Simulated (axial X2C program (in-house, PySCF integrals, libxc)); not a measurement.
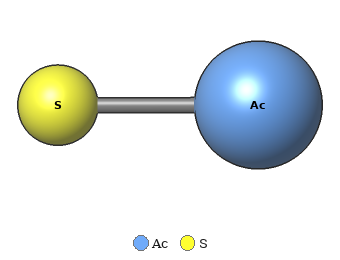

*The molecule at the reference distance of 2.418 Å.*

# Relativistic diatomic calculation, with input and output: AcS⁺

AcS⁺, single determinant with Ω = 2 (not the lowest found). The distance is the PBE0 minimum at charge 1. Computed at this level: expectation values, HF and Kohn-Sham, two-component X2C with atomic mean-field Coulomb and Gaunt terms, Ac dyall-cv3z, S dyall-av3z (cores contracted) (axial X2C program (in-house, PySCF integrals, libxc)).

## Results in brief

```tsv
quantity	value
outcome	converged
hardware	1 thread of Arm Neoverse V2, 24 GiB of memory available, shared host
wall time	14 s
peak memory	0.53 GiB
```

## Input
```
{"zs": [89, 16], "q": 1, "bas": ["dyall-cv3z", "dyall-av3z"], "r0": 2.47, "levels": ["PBE0", "HF", "B3LYP", "BHandHLYP", "PBE50"], "nst": 2}
```

The line is the task of a batch: nuclear charges, charge, bases, the levels to run, a first guess of the distance and further settings. This report covers the levels named above. The log is that of the reference distance.

The run was one of a batch that the task file lists, launched with:
```bash
python <driver script> task.json out
```

## Output
```
two-component X2C + atomic mean field  PBE0
basis functions 264  fitting functions 1258  grid points 5081
iter        total energy     max residual
   1     -26124.536248189     6.07e+01
   2     -26126.272788262     5.64e+01
   3     -26127.645161517     4.83e+01
   4     -26128.890117198     3.88e+01
   5     -26130.773081240     9.15e+00
   6     -26131.006102711     3.33e+00
   7     -26131.099928728     1.47e+00
   8     -26131.127813557     1.36e+00
   9     -26131.138594253     8.61e-01
  10     -26131.143147544     2.09e-01
  11     -26131.144958388     2.33e-01
  12     -26131.145750330     1.34e-01
  13     -26131.146069012     1.47e-01
  14     -26131.146164964     4.40e-02
  15     -26131.146201821     2.61e-02
  16     -26131.146213954     1.38e-02
  17     -26131.146218440     6.17e-03
  18     -26131.146220851     6.80e-03
  19     -26131.146222007     4.19e-03
  20     -26131.146222619     4.79e-03
  21     -26131.146222862     2.62e-03
  22     -26131.146222980     2.25e-03
  23     -26131.146223043     1.31e-03
  24     -26131.146223074     7.58e-04
  25     -26131.146223086     5.29e-04
  26     -26131.146223089     3.44e-04
  27     -26131.146223091     1.50e-04
  28     -26131.146223091     1.19e-04
  29     -26131.146223092     5.71e-05
  30     -26131.146223092     4.37e-05
  31     -26131.146223092     2.04e-05
  32     -26131.146223092     3.23e-05
  33     -26131.146223092     1.19e-05
  34     -26131.146223092     6.22e-06
converged
one-electron -36095.98825693  Coulomb 10162.93735118  exact exchange -118.76596623  xc functional -363.80922779  nuclear repulsion 311.64116971  atomic mean-field constant -27.16129302
```

## Expectation values by level of theory

```
                                             quantity   PBE0     HF  B3LYP  BHandHLYP  PBE50
effective field for an electron dipole moment (GV/cm)  −35.8  −52.6  −39.9      −44.1  −37.5
           field gradient at the first nucleus (a.u.)  −4.70  −5.09  −4.85      −4.95  −4.78
          field gradient at the second nucleus (a.u.)  −2.27  −2.39  −2.32      −2.35  −2.29
                           A∥/gI, first nucleus (MHz)   4270   4230   4270       4390   4380
                          A∥/gI, second nucleus (MHz)    162    159    170        167    161
```

Each column comes from one determinant with 2 or more unpaired spinors, which can mix states, in a basis with contracted cores. The spread over the levels shows only part of the uncertainty.

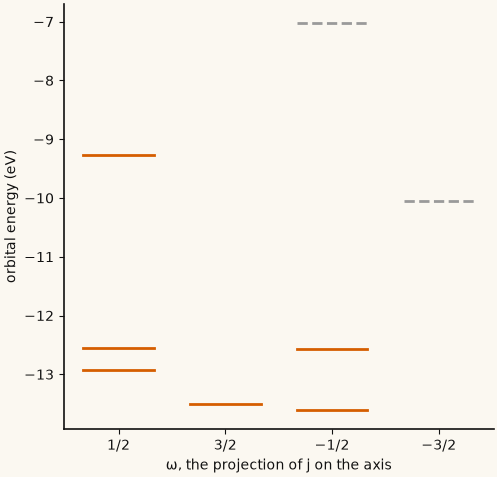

*Orbital energies (PBE0) near the frontier at 2.42 Å, filled (solid) and empty (dashed).*

The highest filled spinor (1/2; 60 % Ac s, 22 % Ac d) lies at −9.28 eV, the lowest empty one (−3/2; 66 % S p, 20 % Ac d) at −10.05 eV.
